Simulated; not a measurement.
# Structural relaxation of random alloy of the monolayer 2H MoS2-MoSe2 line, x = 0.12 (75 atoms), part 3 of 3

Wanted: the relaxed structure of random alloy of the monolayer 2H MoS2-MoSe2 line, x = 0.12 (75 atoms) and its electronic structure.

Kohn-Sham DFT, PBE, PAW (set soft_2, large core), plane waves.

The cell: 25 Mo, 44 S and 6 Se. The host structure and its lattice constant were typed by rule, without a check against the phase diagram. Only the Γ point is sampled in the main run, in a cell whose shortest periodic width is 14 Å.

So far. Step 3 (Relaxation): The relaxation changed the energy by -26.7 meV/atom, and atoms moved by 0.067 Å r.m.s., 0.19 Å at most. Step 6 (K-mesh 2×2×1): Forces differ from those of the single point at the relaxed geometry by 2.4 meV/Å r.m.s.; the energy by -0.57 meV/atom and the gap by -0.16 eV. It took 12 s and 17 cycles; the reference's time can't be set against it, since the two runs asked for unlike analyses.

### 7. Functional HSE06

HSE06 mixes in a quarter of exact exchange at short range, which counters self-interaction, at a higher cost.

This step: Kohn-Sham DFT, HSE06, PAW (set soft_2, large core), plane waves.

input.yaml reads:

```yaml
crystal:
  lattice:
    - [15.9875, 0.0, 0.0]
    - [-7.99375, 13.84558, 0.0]
    - [0.0, 0.0, 18.5]
  atoms:
    [... the 75 atom lines of step 5 ...]
kpoints:
  mp_grid: { grid: [1, 1, 1] }
hamiltonian:
  xc: hse06
  pseudopotentials: { kind: paw, core: large }
scf:
  occupations: { method: fermi_dirac, width: 0.025 }
output:
  forces: true
  populations: true
  dos:
    method: { smearing: { sigma: 0.08 } }
    de: 0.05
    projected: { site_lists: { Mo: [Mo], S: [S], Se: [Se] } }
  eigenvalues: true
```

Command:

```sh
$ dft run input.yaml --threads 6 --pin off --max-ram 102400MiB --backend cuda --events-out ev --progress --plain --runs-dir out
```

Numbers of over 12 decimals in the logs are rounded to 6 here.

The program printed:

```text
[...]
GPU FFT provider: cuFFT
GPU libraries: cuBLAS 13.8.2, cuFFT 12.4.0, cuSOLVER 12.3.4
Crystal: 75 atoms, lattice volume = 4095.090 Å³
Basis set: ecut = 420 eV, 80065 PW (Γ), exchange–correlation on 216×216×250 points (8 copies of the dense FFT grid, shifted against one another)
Bands: 400, of which v1, the nominal top of the filled ones, is band 325 counted from 1 (324 counted from 0)
Symmetry: 1 space group operations
[...]
k-points: 1
[...]
GPU buffer pool allocated for 1458000 grid points (all kernels)
[...]
SCF iter   1: F=—  HF=-179161.464024 eV  |F-HF|=—  |Δ(HF+E_count)|=         —  Δρ=5.03e-2  dr2=1.61e2  ethr=2.49e-2  ⟨swp⟩=2.0  Hψ=1952  notcnv=0
[...]
SCF iter  11: F=—  HF=-179125.293765 eV  |F-HF|=—  |Δ(HF+E_count)|=   1.39e-4  Δρ=1.37e-4  dr2=9.72e-4  ethr=4.72e-7  ⟨swp⟩=4.0  Hψ=790  notcnv=0  defer=5
SCF iter  12: F=-179125.293452 eV  HF=-179125.293715 eV  |F-HF|=2.63e-4  |Δ(HF+E_count)|=   5.01e-5  Δρ=7.05e-5  dr2=3.25e-4  ethr=1.49e-7  ⟨swp⟩=4.0  Hψ=752  notcnv=0  defer=5
SCF 1 stopped early in 12 iterations: F = -179125.293452 eV  dr2 = 3.25e-4
[...]
GPU FFT provider: cuFFT
GPU libraries: cuBLAS 13.8.2, cuFFT 12.4.0, cuSOLVER 12.3.4
[...]
GPU buffer pool allocated for 1458000 grid points (all kernels)
[...]
Exchange kernel: α = 0.2500, screened, ω = 0.2079 Å⁻¹, Wigner–Seitz truncation, v(0) = 1034.6947 eV·Å³, q-mesh 1×1×1, nearest image of the exchange supercell L = 15.99 Å, pair-density grid 72×72×80, without the augmentation charges, whose exchange is taken in its separable form (sized by the pseudopotential files, 96×96×125 at the most)
Frozen-core exchange: fock
SCF iter   1: F=—  HF=-179206.443464 eV  |F-HF|=—  |Δ(HF+E_count)|=         —  Δρ=6.66e-3  dr2=3.72e0  ethr=5.00e-7  ⟨swp⟩=8.0  Hψ=2572  notcnv=0  reapply=1
[...]
SCF iter  11: F=—  HF=-179205.904133 eV  |F-HF|=—  |Δ(HF+E_count)|=   4.97e-4  Δρ=3.20e-5  dr2=2.50e-4  ethr=1.04e-7  ⟨swp⟩=4.0  Hψ=905  notcnv=0
SCF iter  12: F=-179205.904086 eV  HF=-179205.904112 eV  |F-HF|=2.54e-5  |Δ(HF+E_count)|=   2.11e-5  Δρ=1.63e-5  dr2=6.68e-5  ethr=3.24e-8  ⟨swp⟩=3.0  Hψ=736  notcnv=0
SCF 2 stopped early in 12 iterations: F = -179205.904086 eV  dr2 = 6.68e-5
  Residual-converged pass: ⟨swp⟩=6.0  Hψ=1381  notcnv=0  max |occ|·‖R‖ = 5.8e-6 eV (tolerance 6.7e-6 eV)  dr2=6.91e-5  dr2_onsite=5.68e-7  max |Δocc| = 0.0e0
hybrid outer 1: dexx = +2.649e-1 eV, tail = 1.59e-4 eV
GPU FFT provider: cuFFT
GPU libraries: cuBLAS 13.8.2, cuFFT 12.4.0, cuSOLVER 12.3.4
GPU buffer pool allocated for 1458000 grid points (all kernels)
[...]
Frozen-core exchange: fock
SCF iter   1: F=—  HF=-179205.903910 eV  |F-HF|=—  |Δ(HF+E_count)|=         —  Δρ=1.70e-5  dr2=2.14e-5  ethr=1.22e-7  ⟨swp⟩=11.0  Hψ=1475  notcnv=0  reapply=1
[...]
SCF iter   9: F=—  HF=-179205.903913 eV  |F-HF|=—  |Δ(HF+E_count)|=   2.58e-8  Δρ=6.45e-7  dr2=5.54e-8  ethr=5.93e-12 (applied; sched 4.33e-12)  ⟨swp⟩=5.0  Hψ=910  notcnv=0
SCF iter  10: F=-179205.903913 eV  HF=-179205.903913 eV  |F-HF|=3.43e-9  |Δ(HF+E_count)|=   5.97e-9  Δρ=3.69e-7  dr2=7.77e-9  ethr=1.06e-11 (applied; sched 4.33e-12)  ⟨swp⟩=2.0  Hψ=729  notcnv=0
SCF 3 converged in 10 iterations: F = -179205.903913 eV  dr2 = 7.77e-9
[...]
hybrid outer 2: dexx = +5.261e-6 eV, tail = 4.32e-8 eV, Δε = 1.68e-3 eV (about 2.83e-5 eV left of the loop's levels), ΔF = 3.75e-3 eV/Å (tail 4.93e-4)
hybrid SCF converged: 2 outer / 22 inner (+12 warm-up), last move |dexx| = 5.26e-6 eV, tail = 4.32e-8 eV
Stability not checked: this state was not tested for a lower state beside it, because the functional holds exact exchange (a hybrid, or Hartree-Fock), whose exchange loop this test does not read (fock_operator; see scf.lower_state_search)
Free energy (F): -179205.903913 eV
Frozen-core exchange: fock
[...]
Internal energy: -179205.903913 eV  (E = F + TS)
E sigma→0 (E₀):  -179205.903913 eV
Fermi energy:    0.268010 eV
[...]
Σ components = -179205.903913   (vs F -179205.903913, Δ=-5.82e-11)
--- Forces (eV/Å), atoms counted from 1 ---
  atom   1  Mo     0.01250100    -0.00583298    -0.00101936
  atom   2  S     -0.00628041    -0.00502262    -0.52675017
  atom   3  S     -0.00070243     0.00569928     0.52544319
  atom   4  Mo     0.00979535     0.00664843    -0.02342093
[...]
atom  75  S     -0.00063064     0.00535679     0.52740710
  max |Σ_I F_I| component: 8.15e-4 eV/Å
--- Band table (eV) ---
[...]
--- Löwdin populations: 75 sites ---
  site symbol       q [e]
     0     Mo     13.6082
     1      S      6.0902
     2      S      6.0940
[...]
74      S      6.0860
  spilling = 0.008384 (of n_electrons = 650.000000)
```

The job ended after 22 s (1 × NVIDIA H100 80GB HBM3 with 6 threads of AMD EPYC 7R13 (Zen 3), shared host; peak memory 3 GiB).

That memory is the host's; the program planned up to 10.2 GiB on the GPU.

Geometry and reference: those of the single point at the relaxed geometry.

Forces differ from those of the single point at the relaxed geometry by 251 meV/Å r.m.s.; the gap by +0.60 eV. It took 22 s and 34 cycles; the reference's time can't be set against it, since the two runs asked for unlike analyses.

Numbers from this run:

```
free energy                                      : -179205.9039 eV
free energy per atom                             : -2389.4121 eV/atom
SCF cycles                                       : 34
r.m.s. force component                           : 0.251 eV/Å
longest force                                    : 0.5978 eV/Å
Fermi energy                                     : 0.268 eV
gap (highest filled to lowest empty level) : 2.551 eV
spilling of the projection                       : 0.008384
```

Length of the force by element:

```csv
element,coordination,atoms,mean length of the force (eV/Å),spread,least,most
Mo,all,25,0.0217,0.0131,0.0037,0.0676
S,all,44,0.523,0.0057,0.506,0.530
Se,all,6,0.592,0.0062,0.582,0.598
```

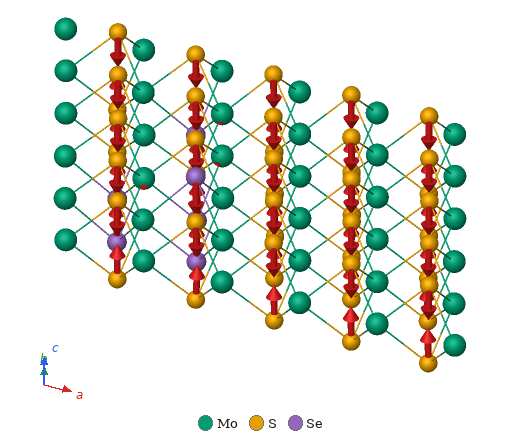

Forces as arrows; the longest in the cell is 0.598 eV/Å. Bonds to atoms that aren't drawn are left out. Some periodic images of atoms are drawn too.

Löwdin charges by element (they lack the spilled electrons, 0.073 e an atom on average):

```csv
element,coordination,atoms,mean charge (e),spread,least,most
Mo,all,25,0.387,0.0064,0.373,0.393
S,all,44,-0.09,0.0029,-0.097,-0.0844
Se,all,6,-0.046,0.0056,-0.0522,-0.0381
```

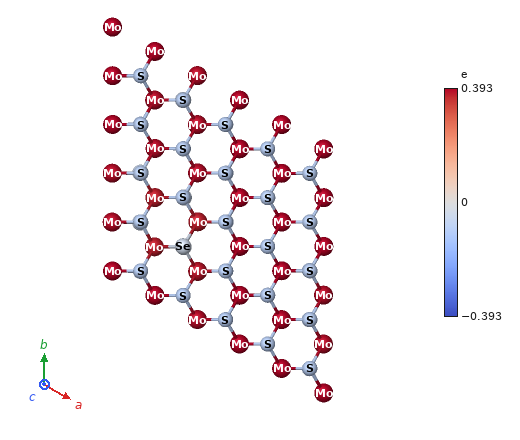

Atoms coloured by Löwdin charge. Bonds to atoms that aren't drawn are left out. Some periodic images of atoms are drawn too.

States in the cell by windows of 1 eV, zero at the Fermi level; the larger projections on atomic orbitals stand beside the total:

```
from (eV)  to (eV)  total   S p  Mo d  Se p
      -10       -8    0.0   0.0   0.0   0.0
       -8       -7   34.1  20.0   9.1   1.7
       -7       -6   40.9  22.9  12.6   3.0
       -6       -5   62.4  32.8  18.6   3.9
       -5       -4   60.6  35.5  18.5   4.3
       -4       -3   62.0  35.1  19.2   5.2
       -3       -2   63.5  33.4  21.2   6.0
       -2       -1   26.5   6.2  18.4   0.9
       -1        1    0.0   0.0   0.0   0.0
        1        2   77.5  20.2  49.9   3.4
```

Between -26 and -10 eV lie 100 more states.

The stored curve holds about 450 of the 650 electrons; the rest, give or take the few that broadening carries across the Fermi level, lie in deeper levels below its range.

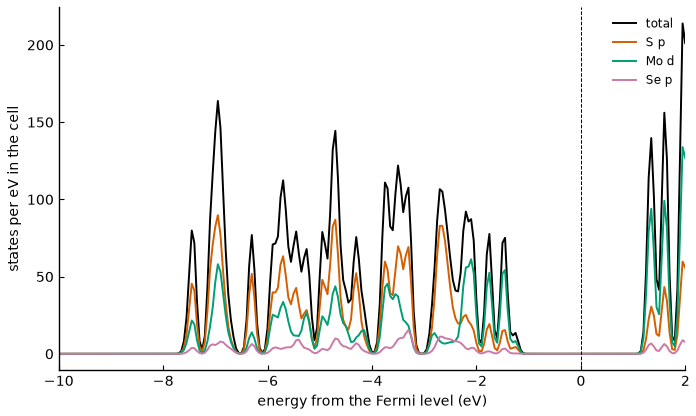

Total and projected density of states, with the broadening of the input.

The levels nearest the highest filled one (over half full), pooled over k-points and spins:

| level less the highest filled one (eV) | occupation |
| --- | --- |
| -0.224 | 2 |
| -0.217 | 2 |
| -0.213 | 2 |
| -0.200 | 2 |
| -0.195 | 2 |
| 0 | 2 |
| 2.55 | 0 |
| 2.56 | 0 |
| 2.57 | 0 |
| 2.58 | 0 |
| 2.59 | 0 |
| 2.60 | 0 |

### 8. Functional PBEsol

PBEsol restores the gradient expansion of exchange for slowly varying densities and usually gives shorter bonds in solids than PBE.

This step: Kohn-Sham DFT, PBEsol, PAW (set soft_2, large core), plane waves.

Edit input.yaml of step 7 so:

```diff
@@ -10,3 +10,3 @@
 hamiltonian:
-  xc: hse06
+  xc: pbesol
   pseudopotentials: { kind: paw, core: large }
```

The program printed:

```text
[...]
GPU FFT provider: cuFFT
GPU libraries: cuBLAS 13.8.2, cuFFT 12.4.0, cuSOLVER 12.3.4
Crystal: 75 atoms, lattice volume = 4095.090 Å³
Basis set: ecut = 420 eV, 80065 PW (Γ), exchange–correlation on 216×216×250 points (8 copies of the dense FFT grid, shifted against one another)
Bands: 400, of which v1, the nominal top of the filled ones, is band 325 counted from 1 (324 counted from 0)
Symmetry: 1 space group operations
[...]
k-points: 1
[...]
GPU buffer pool allocated for 1458000 grid points (all kernels)
[...]
SCF iter   1: F=—  HF=-176677.934982 eV  |F-HF|=—  |Δ(HF+E_count)|=         —  Δρ=5.00e-2  dr2=1.55e2  ethr=3.10e-3  ⟨swp⟩=8.0  Hψ=1914  notcnv=0
[...]
SCF iter  17: F=—  HF=-176641.255024 eV  |F-HF|=—  |Δ(HF+E_count)|=   2.86e-8  Δρ=1.15e-6  dr2=1.53e-7  ethr=1.54e-11  ⟨swp⟩=16.0  Hψ=2421  notcnv=0
SCF iter  18: F=-176641.255024 eV  HF=-176641.255024 eV  |F-HF|=1.03e-8  |Δ(HF+E_count)|=   1.26e-8  Δρ=5.39e-7  dr2=2.55e-8  ethr=1.54e-11  ⟨swp⟩=4.0  Hψ=1146  notcnv=0
SCF 1 converged in 18 iterations: F = -176641.255024 eV  dr2 = 2.55e-8
[...]
SCF converged after 18 iterations
Free energy (F): -176641.255024 eV
[...]
Internal energy: -176641.255024 eV  (E = F + TS)
E sigma→0 (E₀):  -176641.255024 eV
Fermi energy:    0.372191 eV
[...]
Σ components = -176641.255024   (vs F -176641.255024, Δ=0.00e0)
--- Forces (eV/Å), atoms counted from 1 ---
  atom   1  Mo     0.00019444     0.00172562    -0.00465795
  atom   2  S      0.00256394     0.00410469    -0.36540509
  atom   3  S     -0.00195502     0.01026496     0.35885282
  atom   4  Mo     0.00027931    -0.00434372    -0.00555427
[...]
atom  75  S      0.00163868     0.00214270     0.36286661
  max |Σ_I F_I| component: 8.38e-6 eV/Å
--- Band table (eV) ---
[...]
--- Löwdin populations: 75 sites ---
  site symbol       q [e]
     0     Mo     13.6799
     1      S      6.0608
     2      S      6.0644
[...]
74      S      6.0567
  spilling = 0.007851 (of n_electrons = 650.000000)
```

The job ended after 4.5 s (1 × NVIDIA H100 80GB HBM3 with 6 threads; peak memory 1.7 GiB).

That memory is the host's; the program planned up to 7.3 GiB on the GPU.

Geometry and reference: those of the single point at the relaxed geometry.

Forces differ from those of the single point at the relaxed geometry by 174 meV/Å r.m.s.; the gap by -0.0069 eV.

### 9. All settings compared

Each row is set against the single point at the relaxed geometry (Kohn-Sham DFT, PBE, PAW (set soft_2, large core), plane waves; r.m.s. force component 0.00133 eV/Å). Energies are set beside the reference only for runs with its functional, potentials and electron count. Times are for 1 × NVIDIA H100 80GB HBM3 with 6 threads of AMD EPYC 7R13 (Zen 3), shared host. The reference's time includes grids, which some other runs skip.

```csv
run,"Δ force, r.m.s. (meV/Å)",Δ energy (meV/atom),Δ gap (eV),cycles,time,host memory (GiB),planned on the GPU (GiB)
reference,-,-,-,17,7.5 s,1.8,7.3
k-mesh 2×2×1,2.37,-0.572,-0.156,17,12 s,3.8,35
functional HSE06,251,-,0.604,34,22 s,3.0,10
functional PBEsol,174,-,-0.0069,18,4.5 s,1.7,7.3
```

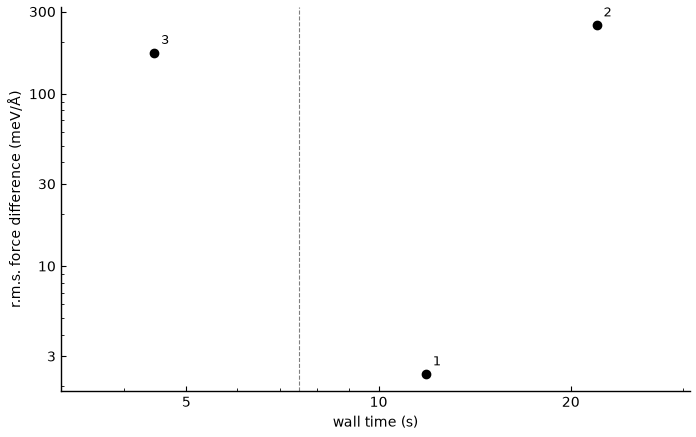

Force difference from the reference against wall time; the dashed line marks the reference's time. Points: 1 k-mesh 2×2×1; 2 functional HSE06; 3 functional PBEsol.

### 10. Results

```json
{
  "energy change in the relaxation": "-26.71 meV/atom",
  "r.m.s. displacement": "0.067 Å",
  "largest displacement": "0.191 Å",
  "free energy per atom": "-2388.3383 eV/atom",
  "r.m.s. force component": "0.00133 eV/Å",
  "gap (highest filled to lowest empty level)": "1.946 eV",
  "potential in mid-vacuum, over the Fermi level": "4.911 eV",
  "wall time of the 6 DFT runs": "62 s"
}
```

**Reading.** Relaxation lowers the energy by 26.7 meV/atom and moves atoms by 0.067 Å r.m.s.; the r.m.s. force component goes from 0.70 to 0.0013 eV/Å. By the final cutoffs no bond was broken or made. From the first step to the last the energy fell by 2.003 eV, and the largest move was 0.19 Å (Se9, with 1 other atom within 2 % of it). The Mo-Se bonds change most in mean length: from 2.430 Å (spread 0.026) to 2.539 Å (spread 0.003). Counting bonds as in the table, all Mo atoms have 6, all S atoms have 3 and all Se atoms have 3 bonded neighbours. The highest filled and lowest empty levels differ by 1.95 eV at Γ alone; the mesh holds the band edges only if they fold onto it, so the gap at this level can be narrower or closed, and states at the surface or the caps may set it. The potential stands 5.90 eV above the highest filled level over the upper face and 5.84 eV under the lower one, a reading of the ionisation potential at this level on the run's k-points, but a rough one: there is no dipole correction, and the values are taken inside the vacuum, not at the faces.

Among the changes of functional, dispersion, potentials or spin set against this reference, functional HSE06 moves the forces most, by 251 meV/Å r.m.s. The gap changes by +0.60 eV with HSE06.

[Logs are printed without paths, hosts, clocks, repeated set-up lines and the standing remarks that a program may print on its own settings, such as how far it seeks lower states.]

[Hosts, paths, dates, database ids (printed as entryN), source tags and the programs' standing remarks are cut or masked in the printed files.]
